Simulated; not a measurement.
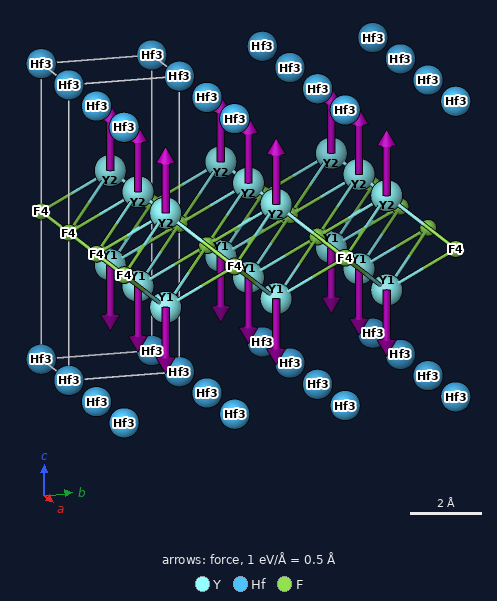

Starting geometry of solid Y₂HfF (a generated structure, set up in Cmmm) (coarse preliminary run) with the computed forces as purple arrows. Style: ball-and-stick. Shown: the cell of the calculation, repeated 3 × 3 × 1 with one cell outlined, slightly off an axis.

Theory: DFT PBE, scalar-relativistic, plane waves, PAW.

Input file:
```yaml
crystal:
  lattice:
    - [2.18046831, -2.60718071, 0.0]
    - [2.18046831, 2.60718071, 0.0]
    - [0.0, 0.0, 8.47787996]
  atoms:
    - { symbol: "Y", position: [0.5, 0.5, 0.34032343] }
    - { symbol: "Y", position: [0.5, 0.5, 0.65967657] }
    - { symbol: Hf, position: [0.0, 0.0, 0.0] }
    - { symbol: F, position: [0.0, 0.0, 0.5] }
basis:
  ecutwfc: 420
kpoints:
  mp_grid: { grid: [6, 6, 2] }
hamiltonian:
  xc: pbe
scf:
  occupations: { method: gaussian, width: 0.1 }
  lower_state_search: "off"
output:
  forces: true
  stress: true
  eigenvalues: true
relax:
  adjacent_minimum: "off"
  f_tol: 0.04
  max_steps: 70
  cell: { stress_tol: 0.4 }
```

Command:
```bash
dft run input.yaml --threads 1 --pin off --max-ram 2560MiB --backend cpu --events-out ev --progress --plain --runs-dir out
```

Question: Is this structure relaxed? If not, where do the atoms go?

Answer: It isn't relaxed: the largest force vector, on Y atoms, is 3.85 eV/Å. The atoms end up moving mostly along the starting forces (cosine between the two patterns 1.00). After 13 accepted moves (16 points after the start) the energy has fallen by 548 meV per atom. The largest force component goes from 3.8 to 0.0014 eV/Å. Pressure: −3.86 GPa at the start and 0.13 GPa at the end. The line search rejected the trial step at point 10 of the run, counted from 0. At 2 points the geometry stayed and the basis and grid were re-selected for the new cell (energy shift of 5.7 meV per atom at most each time). The largest moves relative to the cell, 0.49 Å, are those of Y1 and Y2. Y1 goes along −c. F and Hf stay in place. Cell: a = b 3.399 → 3.346 Å (−1.5 %), c 8.478 → 9.189 Å (+8.4 %), γ 100.2° → 118.1°. Volume −5.8 %. Some distances before and after: Y1–Y2 2.707 → 3.912 Å, Y1–Y1 4.361 → 3.444 Å, Hf3–Hf3 4.361 → 3.444 Å, Y1–F4 2.938 → 3.472 Å. Bond angles that change, for instance: Y1–F4–Y1 116.3° → 82.7°, Y1–F4–Y2 63.7° → 97.3°, F4–Y2–F4 116.3° → 82.7°. The space group stays Cmmm (No. 65).

Limits of the set-up: the k-point mesh may be coarse for a cell with partly filled bands.

Timing: the PBE cell relaxation behind this (4 atoms in its input) needed 28 s on one thread of AMD EPYC 9R45 (Zen 5), with a peak memory of 0.46 GiB. The host was shared, so the time is rough. The program was a development build.
